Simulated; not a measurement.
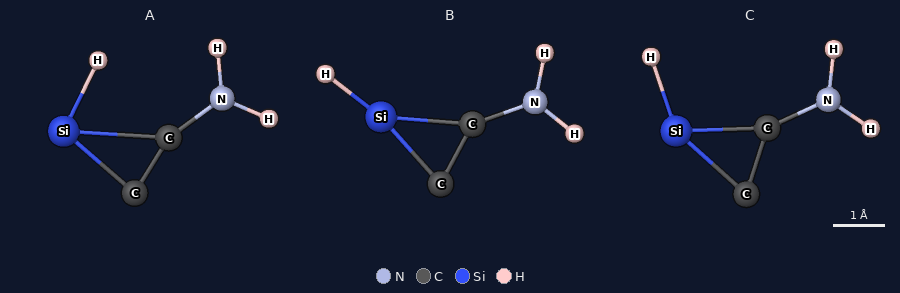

3 geometries from one relaxation of C2H3NSi, in shuffled order. A ball-and-stick model, seen face on.



Level of theory: RKS PBE-D4/def2-SVP. Set-up: force threshold 0.03 eV/Å; at most 250 steps.

### Order the frames from highest to lowest energy.

B, C, A. They are steps 0, 8, 17, at +105.3 kJ/mol, +60.3 kJ/mol relative to the last. Over 15 accepted moves (17 points after the start) the energy falls by 105.3 kJ/mol. Largest force component: 3.2 eV/Å at the start, 0.02 eV/Å at the end. The line search rejected the trial steps at points 13, 15 of the run, counted from 0. An H atom moves most after the best rigid fit: 1.48 Å. Largest moves by element: H 1.48 Å, Si 0.45 Å, C 0.28 Å, N 0.27 Å. Among the contacts that change: C–Si 1.837 → 2.107 Å, H–Si 1.420 → 1.591 Å, C–Si 1.792 → 1.883 Å, C–C 1.358 → 1.310 Å. Among the angles between lasting bonds that change: C–Si–H 144.5° → 67.3°, C–Si–H 166.1° → 105.1°, N–C–C 137.7° → 158.2°. Cost: 20 s on 2 threads of Arm Neoverse V2, on a shared host.
